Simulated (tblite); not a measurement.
# SCl2O2 (sulfuryl chloride): GFN2-xTB (ddPCM ε = 2.0)

Aim: the energy difference between two shapes of SCl2O2 (sulfuryl chloride) at GFN2-xTB (ddPCM ε = 2.0), from 2 runs. Input form: an ASE script.

The results are computed with tblite 0.8.0.

6 further runs of the same task are left out: 6 set aside as unsound or not needed.

### 1 The molecule

SCl2O2: 5 atoms, total charge 0, spin state singlet. SMILES: `O=S(=O)(Cl)Cl`. The coordinates come from a PBE0-D4/def2-TZVP relaxation.

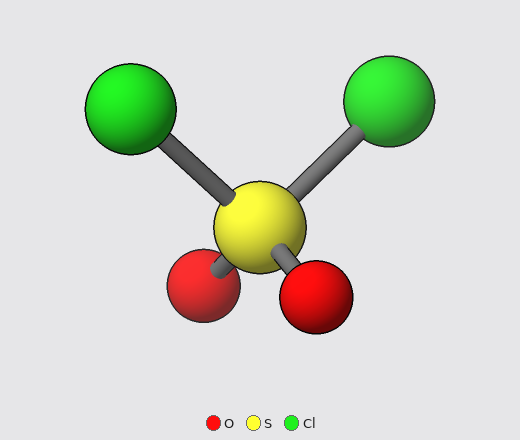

The structure, seen from a chosen angle (oxygen red, sulfur yellow, chlorine green).

### 2 Energy and forces at GFN2-xTB (ddPCM ε = 2.0)

job.py

```python
import json
import numpy as np
from ase import Atoms
from ase.units import Bohr
from tblite.ase import TBLite
from ase.units import Debye

mol = Atoms(["O", "S", "O", "Cl", "Cl"], positions=Bohr * np.array([
    [1.636692, 0.567485, -2.355733],
    [-0.129446, 0.239617, -0.373788],
    [-2.611035, 1.235314, -0.455424],
    [-0.396087, -3.486923, 0.339962],
    [1.499876, 1.444507, 2.845172],
]))
start = mol.get_positions()

mol.calc = TBLite(method="GFN2-xTB", solvation=("ddX", 2.0, "pcm"))
print(f"Potential energy: {mol.get_potential_energy():.6f} eV")
print(f"Dipole: {np.linalg.norm(mol.get_dipole_moment()) / Debye:.4f} D")
for a, q in zip(mol, mol.get_charges()):
    print(f"{a.symbol}{a.index + 1} {q:+.4f}")
print("Forces (eV/angstrom):")
for a, F in zip(mol, mol.get_forces()):
    print(f"{a.symbol:<2} {F[0]:11.6f} {F[1]:11.6f} {F[2]:11.6f}")
json.dump(dict(energy=mol.get_potential_energy(), forces=mol.get_forces().tolist(), dipole=mol.get_dipole_moment().tolist(), charges=mol.get_charges().tolist(),
               symbols=mol.get_chemical_symbols(), start=start.tolist(), final=mol.positions.tolist()), open("results.json", "w"))
```

Launch:

```bash
$ python job.py
```

The program printed:

```text
------------------------------------------------------------
  cycle        total energy    energy error   density error
------------------------------------------------------------
      1     -20.42028311112  -2.0478781E+01   3.8096685E-01
      2     -20.47341076599  -5.3127655E-02   2.0175913E-01
      3     -20.48074833251  -7.3375665E-03   6.6011501E-02
      4     -20.48264202943  -1.8936969E-03   2.4957929E-02
      5     -20.48283839388  -1.9636445E-04   1.3852566E-02
      6     -20.48303908069  -2.0068681E-04   6.6627511E-03
      7     -20.48309127496  -5.2194265E-05   1.4254876E-03
      8     -20.48309404237  -2.7674070E-06   1.0066645E-03
      9     -20.48309548302  -1.4406512E-06   5.8226349E-04
     10     -20.48309606765  -5.8463460E-07   1.7253723E-04
     11     -20.48309610136  -3.3705991E-08   8.1332810E-05
     12     -20.48309610838  -7.0247914E-09   4.5833225E-05
     13     -20.48309611076  -2.3816327E-09   2.0594332E-05
     14     -20.48309611104  -2.7754155E-10   7.8824847E-06
------------------------------------------------------------

 total:                                   0.127 sec
Potential energy: -557.373435 eV
Dipole: 1.0889 D
O1 -0.5148
S2 +1.3441
O3 -0.5148
Cl4 -0.1574
Cl5 -0.1572
Forces (eV/angstrom):
O    -0.006526    0.171591   -0.317615
S     0.086881   -0.184906    0.286584
O    -0.176872    0.193114   -0.239953
Cl   -0.048633   -0.334025    0.013027
Cl    0.145150    0.154226    0.257957
```

Wall time 0.26 s (1 thread of Arm Neoverse V2, shared host).

### 3 The distorted shape, same level

script.py

```python
import json
import numpy as np
from ase import Atoms
from ase.units import Bohr
from tblite.ase import TBLite
from ase.units import Hartree
from ase.units import Debye

system = Atoms(["O", "S", "O", "Cl", "Cl"], positions=Bohr * np.array([
    [1.904594, 0.158333, -2.476656],
    [0.001230, 0.046754, -0.459149],
    [-2.248493, 1.220627, -0.553731],
    [-0.439342, -3.759758, 0.380343],
    [1.490419, 1.502291, 2.926345],
]))
start = system.get_positions()

system.calc = TBLite(
    method="GFN2-xTB",
    charge=0,
    multiplicity=1,
    solvation=("ddX", 2.0, "pcm"),
)
print(f"Energy: {system.get_potential_energy() / Hartree:.6f} Eh")
print(f"Dipole: {np.linalg.norm(system.get_dipole_moment()) / Debye:.4f} D")
for a, q in zip(system, system.get_charges()):
    print(f"{a.symbol}{a.index + 1} {q:+.4f}")
print("Forces (eV/angstrom):")
for a, F in zip(system, system.get_forces()):
    print(f"{a.symbol:<2} {F[0]:11.6f} {F[1]:11.6f} {F[2]:11.6f}")
json.dump(dict(energy=system.get_potential_energy(), forces=system.get_forces().tolist(), dipole=system.get_dipole_moment().tolist(), charges=system.get_charges().tolist(),
               symbols=system.get_chemical_symbols(), start=start.tolist(), final=system.positions.tolist()), open("results.json", "w"))
```

Launch:

```bash
$ python script.py
```

The program printed:

```text
------------------------------------------------------------
  cycle        total energy    energy error   density error
------------------------------------------------------------
      1     -20.41199884673  -2.0480045E+01   3.7732721E-01
      2     -20.46226678575  -5.0267939E-02   1.9681798E-01
      3     -20.46872211725  -6.4553315E-03   6.2920238E-02
      4     -20.47039827146  -1.6761542E-03   2.3381503E-02
      5     -20.47062725940  -2.2898794E-04   1.3197744E-02
      6     -20.47080260891  -1.7534951E-04   6.8606873E-03
      7     -20.47084048532  -3.7876419E-05   3.2934794E-03
      8     -20.47085086483  -1.0379501E-05   7.2388280E-04
      9     -20.47085152173  -6.5690334E-07   2.9912898E-04
     10     -20.47085166306  -1.4133324E-07   1.3268609E-04
     11     -20.47085169272  -2.9658118E-08   7.4340584E-05
     12     -20.47085170228  -9.5581250E-09   3.2106892E-05
     13     -20.47085170399  -1.7137332E-09   1.9224095E-05
------------------------------------------------------------

 total:                                   0.123 sec
Energy: -20.470852 Eh
Dipole: 1.1488 D
O1 -0.5228
S2 +1.3423
O3 -0.4594
Cl4 -0.1665
Cl5 -0.1937
Forces (eV/angstrom):
O    -1.774784    0.101092    1.749894
S     6.727533   -2.496879   -0.349395
O    -5.072805    2.322848   -0.857405
Cl   -0.027872    0.464547   -0.043912
Cl    0.147928   -0.391608   -0.499182
```

Run time: 0.26 s. Hardware: 1 thread of Arm Neoverse V2, shared host.

### 4 What came out

At GFN2-xTB (ddPCM ε = 2.0):

| quantity | value |
| --- | --- |
| first shape: total energy | -20.48310 Eh |
| first shape: dipole moment | 1.09 D |
| first shape: largest force on an atom | 0.361 eV/Å |
| distorted shape: total energy | -20.47085 Eh |
| distorted shape: dipole moment | 1.15 D |
| distorted shape: largest force on an atom | 7.184 eV/Å |
| energy change with the atoms displaced | 0.333 eV |

What this shows: With the atoms displaced the energy rises by 0.33 eV (7.7 kcal/mol). The first shape isn't relaxed at this level, so the change isn't measured from a minimum. The largest force (first shape) is 0.36 eV/Å: the shape isn't a stationary point for this species at this level. Mulliken charges (first shape) run from -0.51 on O3 to +1.34 on S2. Mulliken charges (distorted shape) run from -0.52 on O1 to +1.34 on S2.
